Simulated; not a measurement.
# The 1T-SiSe2 bilayer (AA) between two gates

Aim: charge, voltage and capacitance of the 1T-SiSe2 bilayer (AA) in a field-effect set-up.

Program: an electronic-structure code. Level of theory: plane-wave DFT, LDA, built-in PAW. Results are calculated unless marked as measured.

**1. The structure**

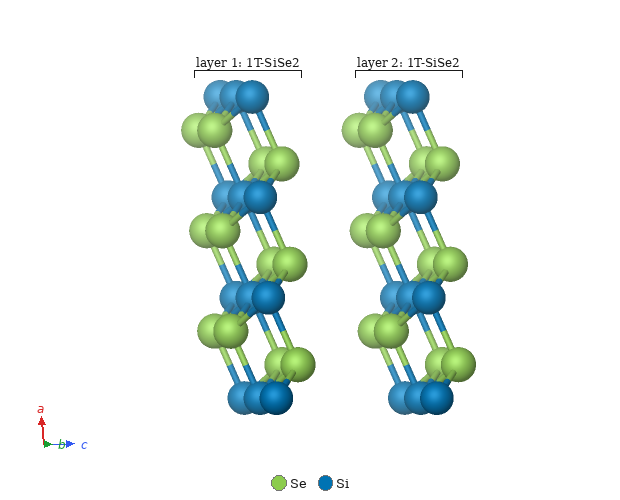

The cell as given, from the side, with the c axis across the page (selenium green, silicon blue). 3×2×1 cells are drawn. Some periodic images of atoms are drawn too.

The cell holds 6 atoms: 4 Se and 2 Si. Cell: a = 3.510 Å, b = 3.510 Å, c = 44.416 Å, α = 90.0°, β = 90.0°, γ = 120.0°. Regions: layer 1: 1T-SiSe2, 3 atoms (2 Se and 1 Si); layer 2: 1T-SiSe2, 3 atoms (2 Se and 1 Si). Vacuum lies along c.

**2. Relaxing the slab**

The starting cell is a guess, so the in-plane lattice and the atoms are relaxed first, with the slab cut off from its images along the normal.

File input.yaml:

```yaml
crystal:
  lattice:
    - [3.51, 0.0, 0.0]
    - [-1.755, 3.0397491673, 0.0]
    - [0.0, 0.0, 44.4160995583]
  atoms:
    - { symbol: Se, position: [0.6666666667, 0.3333333333, 0.4243956626] }
    - { symbol: Si, position: [0.0, 0.0, 0.4447492033] }
    - { symbol: Se, position: [0.3333333333, 0.6666666667, 0.4651027439] }
    - { symbol: Se, position: [0.6666666667, 0.3333333333, 0.5348972561] }
    - { symbol: Si, position: [0.0, 0.0, 0.5552507967] }
    - { symbol: Se, position: [0.3333333333, 0.6666666667, 0.5756043374] }
  periodic: [true, true, false]
kpoints:
  mp_grid: { grid: [12, 12, 1] }
hamiltonian:
  xc: lda
scf:
  occupations: { method: fermi_dirac, width: 0.05 }
  convergence: { dr2_threshold: 1.0e-09 }
relax:
  f_tol: 0.004
  max_steps: 90
  cell: {}
output:
  write_potential: true
  write_density: true
  volumetric_format: npy
```

The run is started by

```
> dft run input.yaml --threads 4 --pin off --max-ram 12288MiB --backend cpu --events-out ev --progress --plain --runs-dir out
```

Numbers of over 12 decimals in the logs are rounded to 6 here.

The log of the run:

```text
Warning: relax.cell: scf.convergence.dr2_threshold = 1e-9 eV is looser than the 2.14724377555e-10 eV advised for a relaxation that steers and ends on the stress (1e-10 eV for each atom of the cell: 6, times the square of relax.cell.stress_2d_tol = 0.05 N/m over 16.7 Å (the atoms' height at the walk's start and 5 Å past either face), 2.991e-2 GPa, over a crystal's default 0.05). What an SCF threshold leaves in a stress goes as its square root, and in the free energy as the threshold itself, and one threshold admits the most on a small cell: [figures from the program's tests cut] Set scf.convergence.dr2_threshold to 2.14724377555e-10 eV or tighter. [rest of the remark cut]
Engine: dft, aarch64-unknown-linux-gnu
Pseudopotentials: kind: paw
Pseudopotential: Se, paw, valence charge 16, recommended cutoff 420 eV (normal), Se.paw
Pseudopotential: Si, paw, valence charge 4, recommended cutoff 420 eV (normal), Si.paw
Functional definition: SPW92
  exchange = slater_x
  correlation = pw_c
Crystal: 6 atoms, lattice volume = 473.898 Å³
Basis set: ecut = 420 eV, 9239 PW (Γ)
Bands: 44, of which v1, the nominal top of the filled ones, is band 36 counted from 1 (35 counted from 0)
Symmetry: 12 space group operations
Space group: P-3m1 (ITA 164), of the structure as read, at distance tolerance 7.8e-5 Å
k-points: 19 of 144
Non-local potential: Se, projectors of the file, l = 0: 2, l = 1: 2, l = 2: 3, l = 3: 1
Non-local potential: Si, projectors of the file, l = 0: 2, l = 1: 2, l = 2: 2
PAW form: soft (Blöchl's): semilocal exchange-correlation on the pseudo side does not see the compensation charge
PAW frozen core: Se, regenerated for the run's functional, and the local potential with it (the file was generated under x = pbe(κ = 0.804, μ = 0.219515), c = pbe(β = 0.066725))
PAW frozen core: Si, regenerated for the run's functional, and the local potential with it (the file was generated under x = pbe(κ = 0.804, μ = 0.219515), c = pbe(β = 0.066725))
PAW one-centre angular grid: Se, 590 points (default); XC on 64 Gauss nodes
PAW one-centre angular grid: Si, 110 points (default); XC on 64 Gauss nodes
Initial density: superposition of atomic densities (neutral atoms: chi_scale 0, normalization atom), corrected by the library's trained network
Initial wavefunctions: pseudopotential atomic-orbital guess
Functional: x = slater, c = lda
SCF iter   1: F=—  HF=-22745.936435 eV  |F-HF|=—  |Δ(HF+E_count)|=         —  Δρ=3.29e-3  dr2=6.07e-2  ethr=1.77e-3  ⟨swp⟩=14.5  Hψ=5468  notcnv=0  defer=10
preconditioner: auto → Resta (q_TF=auto, 1.993 Å⁻¹)  ε∞=1.7  [insulator: Δε(μ)=0.405 eV  Ē_g=11.489 eV  σ=0.050 eV  W_gap=0.95  n_scr=28 (ndim 8)  ℏωp=9.6 eV  f_vac=0.763  D(μ)=0.04/eV (n_scr^D=0)  ε∞_Penn≈1.7  vacuum switching on, ρ_ref=9.6e-3 e/Å³]
SCF iter   2: F=—  HF=-22745.919282 eV  |F-HF|=—  |Δ(HF+E_count)|=   1.72e-2  Δρ=1.52e-3  dr2=2.64e-2  ethr=8.43e-5  ⟨swp⟩=4.8  Hψ=2279  notcnv=0  defer=43
preconditioner: auto → LDOS  [insulator: Δε(μ)=0.362 eV  Ē_g=11.477 eV  σ=0.050 eV  W_gap=0.94  n_scr=28 (ndim 8)  ℏωp=9.6 eV  f_vac=0.763  D(μ)=0.07/eV (n_scr^D=2)  ε∞_Penn≈1.7  β→1.0]
SCF iter   3: F=—  HF=-22745.920279 eV  |F-HF|=—  |Δ(HF+E_count)|=   9.97e-4  Δρ=7.58e-4  dr2=2.34e-2  ethr=3.66e-5  ⟨swp⟩=4.8  Hψ=1923  notcnv=0  defer=43
SCF iter   4: F=—  HF=-22745.917048 eV  |F-HF|=—  |Δ(HF+E_count)|=   3.23e-3  Δρ=2.03e-4  dr2=2.85e-4  ethr=3.25e-5  ⟨swp⟩=3.0  Hψ=1208  notcnv=0  defer=43
SCF iter   5: F=—  HF=-22745.917014 eV  |F-HF|=—  |Δ(HF+E_count)|=   3.38e-5  Δρ=4.64e-5  dr2=2.17e-5  ethr=3.96e-7  ⟨swp⟩=4.4  Hψ=1722  notcnv=0  defer=43
SCF iter   6: F=—  HF=-22745.917013 eV  |F-HF|=—  |Δ(HF+E_count)|=   8.17e-7  Δρ=1.47e-5  dr2=9.93e-7  ethr=3.01e-8  ⟨swp⟩=3.6  Hψ=1681  notcnv=0  defer=43
SCF iter   7: F=—  HF=-22745.916989 eV  |F-HF|=—  |Δ(HF+E_count)|=   2.41e-5  Δρ=3.96e-6  dr2=7.02e-8  ethr=1.38e-9  ⟨swp⟩=3.6  Hψ=1990  notcnv=0  defer=43
SCF iter   8: F=—  HF=-22745.916989 eV  |F-HF|=—  |Δ(HF+E_count)|=   4.48e-8  Δρ=9.58e-7  dr2=3.05e-9  ethr=9.74e-11  ⟨swp⟩=3.9  Hψ=1941  notcnv=0  defer=43
SCF iter   9: F=-22745.916989 eV  HF=-22745.916989 eV  |F-HF|=4.00e-11  |Δ(HF+E_count)|=   3.21e-9  Δρ=2.66e-7  dr2=3.89e-10  ethr=1.39e-12  ⟨swp⟩=13.5  Hψ=6732  notcnv=0
SCF 1 converged in 9 iterations: F = -22745.916989 eV  dr2 = 3.89e-10
  greatest PAW one-centre occupation: 1.000 electrons in one spin orbital (limit 2), on the Se atom at site 3 (counted from 0), in its partial waves of l = 2
relax step   1: F+E_penalty+E_count = -22745.91698925 eV  Δ(F+E_penalty+E_count) = +0.000e0 eV  max|allowed force component| = 6.258e0 eV/Å  Δτ_max = 0.0000 Å  P = +43.118 N/m  Ω = 473.898 Å³  fix = [c, alpha, beta]  reactions: c +0.000 N/m  (9 SCF iters, accepted)
Crystal: 6 atoms, lattice volume = 485.094 Å³
Basis set: ecut = 420 eV, 9359 PW (Γ)
Initial density: handed on by an earlier stage of this run
Initial wavefunctions: those handed on with the density
iter 1 solved again at ethr=7.16e-4 eV; its pass at ethr=3.10e-3 eV (dr2=5.15e-1 eV) is discarded
SCF iter   1: F=—  HF=-22750.155078 eV  |F-HF|=—  |Δ(HF+E_count)|=         —  Δρ=7.41e-3  dr2=5.12e-1  ethr=7.16e-4  ⟨swp⟩=2.5  Hψ=5586  notcnv=0
preconditioner: auto → LDOS  [metal: Δε(μ)=0.115 eV  Ē_g=10.826 eV  σ=0.050 eV  W_gap=0.49  n_scr=28 (ndim 8)  ℏωp=9.5 eV  f_vac=0.755  D(μ)=1.38/eV (n_scr^D=10)  β→1.0]
SCF iter   2: F=—  HF=-22750.138887 eV  |F-HF|=—  |Δ(HF+E_count)|=   1.62e-2  Δρ=5.41e-3  dr2=4.72e-1  ethr=7.11e-4  ⟨swp⟩=5.2  Hψ=2082  notcnv=0  defer=14
SCF iter   3: F=—  HF=-22750.007346 eV  |F-HF|=—  |Δ(HF+E_count)|=   1.32e-1  Δρ=6.92e-4  dr2=3.88e-3  ethr=6.55e-4  ⟨swp⟩=3.8  Hψ=1665  notcnv=0  defer=47
SCF iter   4: F=—  HF=-22750.006496 eV  |F-HF|=—  |Δ(HF+E_count)|=   8.50e-4  Δρ=1.27e-4  dr2=5.69e-5  ethr=5.38e-6  ⟨swp⟩=4.2  Hψ=1784  notcnv=0  defer=47
SCF iter   5: F=—  HF=-22750.006557 eV  |F-HF|=—  |Δ(HF+E_count)|=   6.11e-5  Δρ=3.43e-5  dr2=7.81e-6  ethr=7.90e-8  ⟨swp⟩=3.3  Hψ=1794  notcnv=0  defer=47
SCF iter   6: F=—  HF=-22750.006556 eV  |F-HF|=—  |Δ(HF+E_count)|=   1.03e-6  Δρ=7.44e-6  dr2=5.74e-7  ethr=1.09e-8  ⟨swp⟩=3.1  Hψ=1734  notcnv=0  defer=47
SCF iter   7: F=—  HF=-22750.006533 eV  |F-HF|=—  |Δ(HF+E_count)|=   2.23e-5  Δρ=1.61e-6  dr2=1.43e-8  ethr=7.97e-10  ⟨swp⟩=3.1  Hψ=1733  notcnv=0  defer=47
SCF iter   8: F=—  HF=-22750.006533 eV  |F-HF|=—  |Δ(HF+E_count)|=   2.79e-8  Δρ=4.00e-7  dr2=1.32e-9  ethr=1.39e-12  ⟨swp⟩=13.7  Hψ=6628  notcnv=0
[...]
relax step   4: F+E_penalty+E_count = -22752.20571083 eV  Δ(F+E_penalty+E_count) = -3.905e-1 eV  max|allowed force component| = 2.730e-1 eV/Å  Δτ_max = 0.1943 Å  P = -0.437 N/m  Ω = 471.818 Å³  energy of the carried Pulay correction = +1.462e-4 eV  fix = [c, alpha, beta]  reactions: c -0.000 N/m  (10 SCF iters, accepted)
[...]
relax step   5: F+E_penalty+E_count = -22752.37348382 eV  Δ(F+E_penalty+E_count) = -1.678e-1 eV  max|allowed force component| = 1.272e-1 eV/Å  Δτ_max = 0.1952 Å  P = -2.081 N/m  Ω = 468.816 Å³  energy of the carried Pulay correction = +3.584e-4 eV  fix = [c, alpha, beta]  reactions: c -0.000 N/m  (10 SCF iters, accepted)
[...]
relax step   6: F+E_penalty+E_count = -22752.44351371 eV  Δ(F+E_penalty+E_count) = -7.003e-2 eV  max|allowed force component| = 1.960e-1 eV/Å  Δτ_max = 0.1779 Å  P = -0.690 N/m  Ω = 458.331 Å³  energy of the carried Pulay correction = +1.110e-3 eV  fix = [c, alpha, beta]  reactions: c -0.000 N/m  (12 SCF iters, accepted)
[...]
relax step   7: F+E_penalty+E_count = -22752.45623471 eV  Δ(F+E_penalty+E_count) = -1.272e-2 eV  max|allowed force component| = 2.201e-2 eV/Å  Δτ_max = 0.0764 Å  P = +0.019 N/m  Ω = 456.015 Å³  energy of the carried Pulay correction = +1.279e-3 eV  fix = [c, alpha, beta]  reactions: c +0.000 N/m  (10 SCF iters, accepted)
[...]
relax step   8: F+E_penalty+E_count = -22752.45723201 eV  Δ(F+E_penalty+E_count) = -9.973e-4 eV  max|allowed force component| = 3.409e-3 eV/Å  Δτ_max = 0.0325 Å  P = -0.001 N/m  Ω = 455.805 Å³  energy of the carried Pulay correction = +1.294e-3 eV  fix = [c, alpha, beta]  reactions: c -0.000 N/m  (9 SCF iters, accepted)
[...]
relax step   9: F+E_penalty+E_count = -22752.45724817 eV  Δ(F+E_penalty+E_count) = -1.615e-5 eV  max|allowed force component| = 1.729e-3 eV/Å  Δτ_max = 0.0041 Å  P = -0.002 N/m  Ω = 455.798 Å³  energy of the carried Pulay correction = +1.294e-3 eV  fix = [c, alpha, beta]  reactions: c -0.000 N/m  (8 SCF iters, accepted)
Initial wavefunctions: pseudopotential atomic-orbital guess (no wavefunctions were taken with the density)
iter 1 solved again at ethr=3.73e-7 eV; its pass at ethr=3.10e-3 eV (dr2=2.69e-4 eV) is discarded
SCF iter   1: F=—  HF=-22752.456471 eV  |F-HF|=—  |Δ(HF+E_count)|=         —  Δρ=1.76e-5  dr2=1.94e-7  ethr=3.73e-7  ⟨swp⟩=6.4  Hψ=8344  notcnv=0
eigensolver tolerance schedule: the retry pair's looser diagonalisation over-reported the residual by 1386.60 of it (diagonalisation noise at 0.20 of the residual, at the tolerance the schedule requests for it); recorded, not acted on — ethr = c·dr2/N_el stays at c = 1.0e-1
preconditioner: auto → LDOS  [insulator: Δε(μ)=0.321 eV  Ē_g=10.231 eV  σ=0.050 eV  W_gap=0.91  n_scr=28 (ndim 8)  ℏωp=9.8 eV  f_vac=0.717  D(μ)=0.12/eV (n_scr^D=2)  ε∞_Penn≈1.9  β→1.0]
SCF iter   2: F=—  HF=-22752.456377 eV  |F-HF|=—  |Δ(HF+E_count)|=   9.36e-5  Δρ=4.53e-6  dr2=1.77e-7  ethr=2.69e-10  ⟨swp⟩=4.5  Hψ=2512  notcnv=0
SCF iter   3: F=—  HF=-22752.456377 eV  |F-HF|=—  |Δ(HF+E_count)|=   3.59e-7  Δρ=2.96e-6  dr2=9.62e-8  ethr=2.46e-10  ⟨swp⟩=2.9  Hψ=1692  notcnv=0
SCF iter   4: F=—  HF=-22752.456377 eV  |F-HF|=—  |Δ(HF+E_count)|=   2.51e-8  Δρ=8.32e-7  dr2=7.76e-9  ethr=1.34e-10  ⟨swp⟩=3.4  Hψ=1463  notcnv=0
SCF iter   5: F=-22752.456377 eV  HF=-22752.456377 eV  |F-HF|=2.62e-10  |Δ(HF+E_count)|=   1.97e-9  Δρ=2.46e-7  dr2=1.11e-10  ethr=1.39e-12  ⟨swp⟩=13.5  Hψ=7297  notcnv=0
SCF 10 converged in 5 iterations: F = -22752.456377 eV  dr2 = 1.11e-10
relax step  10: F+E_penalty+E_count = -22752.45637681 eV  Δ(F+E_penalty+E_count) = +8.714e-4 eV  max|allowed force component| = 1.730e-3 eV/Å  Δτ_max = 0.0000 Å  P = -0.021 N/m  Ω = 455.798 Å³  fix = [c, alpha, beta]  reactions: c -0.000 N/m  stress off target by 2.06e-2 N/m on what of the cell is left free  SCF on the basis re-selected at this cell (its energy is not comparable with the rows above)  (5 SCF iters)
basis re-selected at this cell: Δ(F+E_penalty+E_count) = +8.714e-4 eV, ΔP = -0.019 N/m vs the last step (what re-selecting the basis moved, of the pressure what is left beyond the Pulay correction that the steps carried, after the strain that the cell walked since its last selection, with what the two solves' SCF thresholds leave and, on support functions, any second-order correction that the steps lacked; it is no m [...]
WARN: The output density's exchange-correlation potential varies sharply where the density is thin. Do not read a vacuum level from v_tot or v_xc, or from such a field of the output density. On a cell that repeats whose density bears no net charge and no dipole along the vacuum's axis use v_es (v_loc + v_h of the components); under efield.dipole_correction with no amplitude use v_es + v_field, which holds any externa [...]
SCF converged after 5 iterations
Free energy (F): -22752.456377 eV
Harris-Foulkes:  -22752.456377 eV  (|F-HF|=2.62e-10)
Internal energy: -22752.454935 eV  (E = F + TS)
E sigma→0 (E₀):  -22752.455656 eV
Entropy (-TS):   -0.001442 eV (-0.240 meV/atom)
Fermi energy:    -5.560533 eV
--- Per-component energies (eV) ---
  E_band       = -2494.357847
  E_kinetic    = 567.721726
  E_local      = -343182.484516  (includes V_loc(G=0)·N_el)
  E_nonlocal   = -2307.353171
  E_hartree    = 171036.072540
  E_xc         = -528.262604
  E_vxc        = -494.005996  (∫ρ·V_xc dr)
  E_paw        = -8278.890014  (= ΣΔE_a)
  E_vpaw       = 849.619224  (= ΣTr[D̂ρ^β])
  E_aug_tail   = -0.002482  (compensation charges beyond the density's cutoff)
  E_ewald      = 159931.705475
  E_core_change = 9.038111  (= ΣΔE_core)
  E_smearing   = -0.001442  (= −TS)
  E_closure    = -0.000000  (closes the sum)
  Σ components = -22752.456377   (vs F -22752.456377, Δ=0.00e0)
--- Forces (eV/Å), atoms counted from 1 ---
  atom   1  Se     0.00000000     0.00000000     0.00074207
  atom   2  Si    -0.00000000    -0.00000000    -0.00172987
  atom   3  Se     0.00000000    -0.00000000     0.00063425
  atom   4  Se     0.00000000     0.00000000    -0.00063425
  atom   5  Si    -0.00000000     0.00000000     0.00172987
  atom   6  Se     0.00000000    -0.00000000    -0.00074207
  max |Σ_I F_I| component: 8.67e-18 eV/Å
--- 2D stress c σ (N/m, compression-positive) ---
       -0.020557       0.000000       0.000000
        0.000000      -0.020557       0.000000
        0.000000       0.000000      -0.000000
  P = ½ c Tr σ = -0.0206 N/m
--- Band table (eV; the first three rows and the last of 19) ---
  k-point 0: bands = [... 32 lower, -6.1459, -6.1459, -6.0959, -6.0959, -3.5276, -2.9939, -2.2150, -2.1740, ... 4 higher]
  k-point 1: bands = [... 32 lower, -6.4800, -6.3933, -5.8614, -5.8017, -2.8983, -2.6247, -1.8561, -1.7617, ... 4 higher]
  k-point 2: bands = [... 32 lower, -7.4298, -6.5687, -5.8479, -5.7496, -3.1374, -2.9184, -1.6598, -1.2380, ... 4 higher]
  k-point 18: bands = [... 32 lower, -7.4898, -7.4898, -6.8902, -6.8902, -4.1876, -3.4997, -0.7915, -0.7915, ... 4 higher]
  the weakly bound empty levels are not read free of the cell's end (no_gap_told)
--- Relaxed structure (9 steps of the walk, 9 accepted, 1 SCFs on fresh bases) ---
  F+E_penalty+E_count = -22752.45637681 eV   max|allowed force component| = 1.730e-3 eV/Å   (the final SCF, on the basis selected at the relaxed cell)
  cell:  # Å, volume = 455.7980 Å³
    - [3.442316, 0, 0]
    - [-1.721158, 2.981133, 0]
    - [0, 0, 44.4160995583]
  atoms:
    - { symbol: Se, position: [0.666667, 0.333333, 0.400669] }
    - { symbol: Si, position: [0, 0, 0.432706] }
    - { symbol: Se, position: [0.333333, 0.666667, 0.464791] }
    - { symbol: Se, position: [0.666667, 0.333333, 0.535209] }
    - { symbol: Si, position: [0, 0, 0.567294] }
    - { symbol: Se, position: [0.333333, 0.666667, 0.599331] }
```

Wall time 75 s (4 threads of Arm Neoverse V1, shared host); peak memory 1 GiB.

Relaxation path:

| step | energy less that of the first step (eV) | largest force component (eV/Å) | volume (Å³) |
| --- | --- | --- | --- |
| 1 | 0.0000 | 6.2580 | 473.90 |
| 2 | -4.0895 | 3.6155 | 485.09 |
| 3 | -5.8982 | 1.5395 | 479.83 |
| 4 | -6.2887 | 0.2730 | 471.82 |
| 5 | -6.4565 | 0.1272 | 468.82 |
| 6 | -6.5265 | 0.1960 | 458.33 |
| 7 | -6.5392 | 0.0220 | 456.02 |
| 8 | -6.5402 | 0.0034 | 455.81 |
| 9 | -6.5403 | 0.0017 | 455.80 |
| 10* | -6.5394 | 0.0017 | 455.80 |

Relaxation steps marked * repeat the geometry before them on a plane-wave basis chosen anew for their cell, so energy and pressure can jump there.

Forces are held to the 12 operations that the run works with; a distortion that breaks them can't arise in this run.

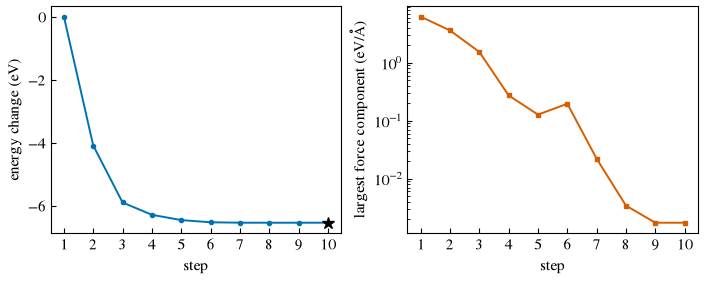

Energy and largest force along the relaxation. Stars mark steps on a basis chosen anew.

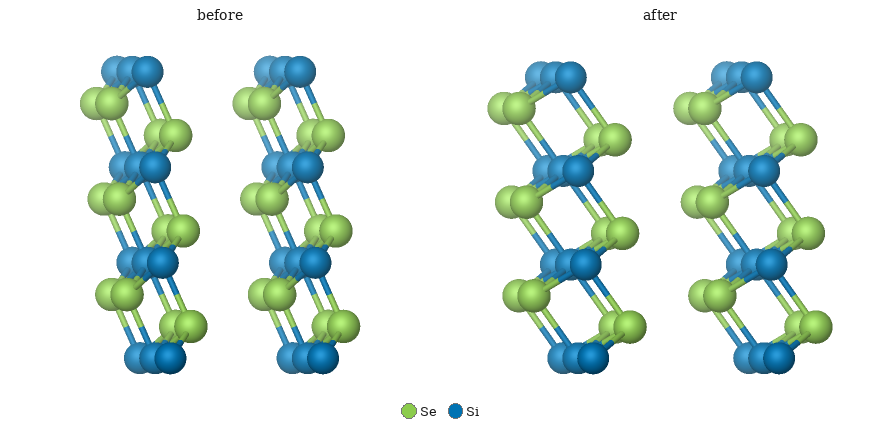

Before and after, at one scale.

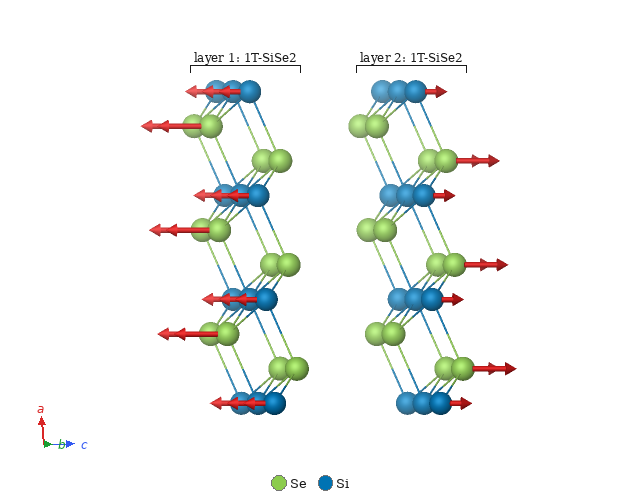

Displacements in the relaxation, exaggerated, measured against the changing cell; the longest in the cell stands for 1.05 Å. 3×2×1 cells are drawn. Some periodic images of atoms are drawn too.

| cell as run | before | after | change |
| --- | --- | --- | --- |
| a (Å) | 3.510 | 3.442 | -1.9 % |
| b (Å) | 3.510 | 3.442 | -1.9 % |

The atoms that moved most (Å, along periodic axes as changes of fractional coordinates times the final cell, across vacuum about the mean position):

| atom | dx | dy | dz | length |
| --- | --- | --- | --- | --- |
| Se6 | 0.000 | 0.000 | 1.054 | 1.054 |
| Se1 | 0.000 | 0.000 | -1.054 | 1.054 |
| Si2 | 0.000 | 0.000 | -0.535 | 0.535 |
| Si5 | 0.000 | 0.000 | 0.535 | 0.535 |
| Se3 | 0.000 | 0.000 | -0.014 | 0.014 |
| Se4 | 0.000 | 0.000 | 0.014 | 0.014 |

The relaxed structure:

```xyz
6
Lattice="3.4423 0.0000 0.0000 -1.7212 2.9811 0.0000 0.0000 0.0000 44.4161" Properties=species:S:1:pos:R:3
Se    1.7212    0.9937   17.7962
Si    0.0000    0.0000   19.2191
Se    0.0000    1.9874   20.6442
Se    1.7212    0.9937   23.7719
Si    0.0000    0.0000   25.1970
Se    0.0000    1.9874   26.6199
```

Numbers from this step:

```yaml
energy_at_zero_smearing: -22752.4557 eV
```

The lattice constant a goes from 3.510 to 3.442 Å.

(Continued in part 2 of 4.)

[Logs are printed without paths, hosts, clocks, repeated set-up lines and the standing remarks that a program may print on its own settings, such as how far it seeks lower states.]

[Hosts, paths, dates, database ids (printed as entryN), source tags and the programs' standing remarks are cut or masked in the printed files.]

[Maps of the electrostatic potential energy from the program leave out the sawtooth potential of an applied field or a dipole correction, so their vacuum need not be flat; planar profiles and work functions include it.]
